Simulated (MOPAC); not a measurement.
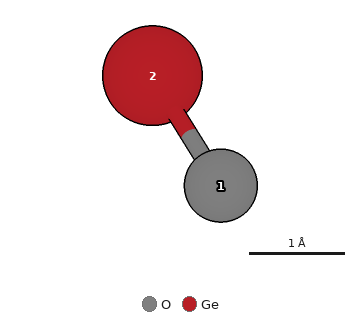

The structure as given in the input (ball-and-stick view, seen at an oblique angle; atoms are numbered from 1 in the order of the input). Sticks mark near contacts. Bond lengths as drawn: Ge–O 1.59 Å.

# Optimise calculation of GeO

The run: optimise calculation of GeO. Method and program: AM1, closed shell, COSMO solvent dmso (MOPAC 23.2.5).

The atoms were displaced at random from an optimised geometry.

Input file (calc.mop):
```
am1 precise gnorm=0.01 ef cycles=300 eps=46.8 aux(precision=9) threads=1
GeO, AM1

O     0.000000  0    0.000000  0    0.000000  0   0   0   0
Ge    1.590578  1    0.000000  0    0.000000  0   1   0   0
```

Hardware: 1 thread of Arm Neoverse V2, 24 GiB of memory available, shared host.

Launched with:
```bash
mopac calc.mop
```

What the program printed:
```
MOPAC v23.2.5
AM1 CALCULATION RESULTS

 *  AM1        - The AM1 Hamiltonian to be used
 *  EPS=46.8   - USE COSMO IMPLICIT SOLVATION MODEL
 *  PRECISE    - TIGHTER CRITERIA TO BE USED
 *  EF         - USE EF ROUTINE FOR MINIMUM SEARCH
 *  THREADS=1  - MULTI-THREADING NOT USED
 *  CYCLES=    - DO A MAXIMUM OF 300 STEPS
 *  GNORM      - EXIT WHEN GRADIENT NORM DROPS BELOW 0.010
 *  AUX        - OUTPUT AUXILIARY INFORMATION
am1 precise gnorm=0.01 ef cycles=300 eps=46.8 aux(precision=9) threads=1
 GeO, AM1

  ATOM    CHEMICAL      BOND LENGTH      BOND ANGLE     TWIST ANGLE
 NUMBER    SYMBOL       (ANGSTROMS)      (DEGREES)       (DEGREES)
   (I)                     NA:I           NB:NA:I       NC:NB:NA:I       NA    NB    NC
     1       O          0.00000000       0.0000000       0.0000000        0     0     0
     2      Ge          1.59057800  *    0.0000000       0.0000000        1     0     0

          CARTESIAN COORDINATES

    NO.       ATOM           X           Y           Z

     1         O          0.0000      0.0000      0.0000
     2        Ge          1.5906      0.0000      0.0000

           Empirical Formula: O Ge  =     2 atoms

      MOLECULAR POINT GROUP   :   C*v

      RHF CALCULATION, NO. OF DOUBLY OCCUPIED LEVELS = 5

          Geometry optimization using BFGS
 ONLY ONE VARIABLE, THEREFORE ENERGY A MINIMUM

 -------------------------------------------------------------------------------
 am1 precise gnorm=0.01 ef cycles=300 eps=46.8 aux(precision=9) threads=1
 GeO, AM1

     HEAT OF FORMATION MINIMIZED IN ONE LINE SEARCH
     SCF FIELD WAS ACHIEVED

                              AM1 CALCULATION

          FINAL HEAT OF FORMATION =         -0.80296 KCAL/MOL =      -3.35957 KJ/MOL
          VAN DER WAALS AREA      =         81.85 SQUARE ANGSTROMS

          DIELECTRIC ENERGY       =         -0.58208 EV
          COSMO AREA              =         81.85 SQUARE ANGSTROMS
          COSMO VOLUME            =         68.38 CUBIC ANGSTROMS

          IONIZATION POTENTIAL    =          9.179397 EV
          HOMO LUMO ENERGIES (EV) =         -9.179  0.121
          NO. OF FILLED LEVELS    =          5
          MOLECULAR WEIGHT        =         88.5894         POINT GROUP:  C*v

          MOLECULAR DIMENSIONS (Angstroms)

            Atom       Atom       Distance
           Ge     2    O     1     1.64635
           Ge     2    O     1     0.00000
            O     1   Ge     2     0.00000

          SCF CALCULATIONS        =         11

          WALL-CLOCK TIME         =      0.016 SECONDS
          COMPUTATION TIME        =      0.013 SECONDS

  ATOM    CHEMICAL      BOND LENGTH      BOND ANGLE     TWIST ANGLE
 NUMBER    SYMBOL       (ANGSTROMS)      (DEGREES)       (DEGREES)
   (I)                     NA:I           NB:NA:I       NC:NB:NA:I       NA    NB    NC
     1       O          0.00000000       0.0000000       0.0000000        0     0     0
     2      Ge          1.64634738  *    0.0000000       0.0000000        1     0     0

                             CARTESIAN COORDINATES

   1    O        0.000000000     0.000000000     0.000000000
   2   Ge        1.646347380     0.000000000     0.000000000

           Empirical Formula: O Ge  =     2 atoms

      MOLECULAR POINT GROUP   :   C*v

                  EIGENVALUES
 -32.46650 -12.97818 -11.49490 -11.49343  -9.17940   0.12071   0.12370   3.53928

              NET ATOMIC CHARGES AND DIPOLE CONTRIBUTIONS

  ATOM NO.   TYPE          CHARGE      No. of ELECS.   s-Pop       p-Pop
    1          O          -0.861157        6.8612     1.93626     4.92489
    2         Ge           0.861157        3.1388     1.81350     1.32534
 DIPOLE           X         Y         Z       TOTAL
 POINT-CHG.     6.810     0.000     0.000     6.810
 HYBRID        -2.632    -0.003    -0.003     2.632
 SUM            4.178    -0.003    -0.003     4.178

          ATOMIC ORBITAL ELECTRON POPULATIONS

     Atom    s        px        py        pz
    1  O   1.93626   1.51435   1.70509   1.70546
    2 Ge   1.81350   0.73589   0.29491   0.29454

 *                    *
 * JOB ENDED NORMALLY *
 *                    *

 TOTAL JOB TIME:             0.02 SECONDS

 == MOPAC DONE ==
```

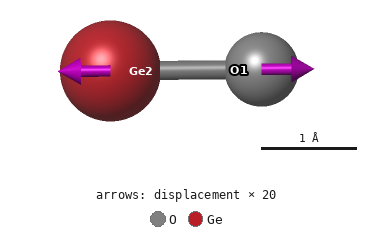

The starting structure with the displacements as pink arrows, magnified 20 times (ball-and-stick view, seen at a tilt). The two geometries are laid on each other by the best rigid fit. The largest moves after the best rigid fit, 0.028 Å, are those of O1 and Ge2. By element the largest moves are Ge 0.028 Å, O 0.028 Å. Among the contacts that change: O1–Ge2 1.591 → 1.646 Å. (Atoms are counted from 1 in the order of the input.)

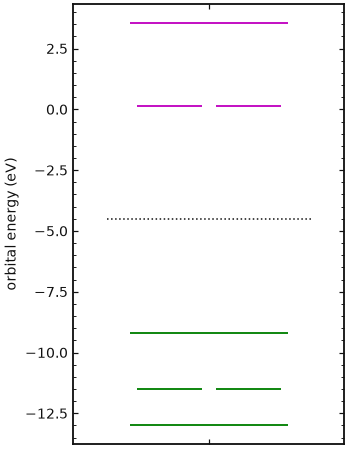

Orbital energies near the frontier; the dotted line parts filled from empty levels, and levels within 0.02 eV of each other stand side by side. Highest filled −9.18 eV, lowest empty 0.12 eV, 9.30 eV apart.

Results in brief:

| quantity | value |
| --- | --- |
| outcome | converged |
| heat of formation | −0.80 kcal/mol |
| basis functions | 8 |
| HOMO | −9.18 eV |
| LUMO | 0.12 eV |
| dipole moment | 4.18 D |
| peak memory | 0.11 GiB |

MOPAC's energies along a path are heats of formation.
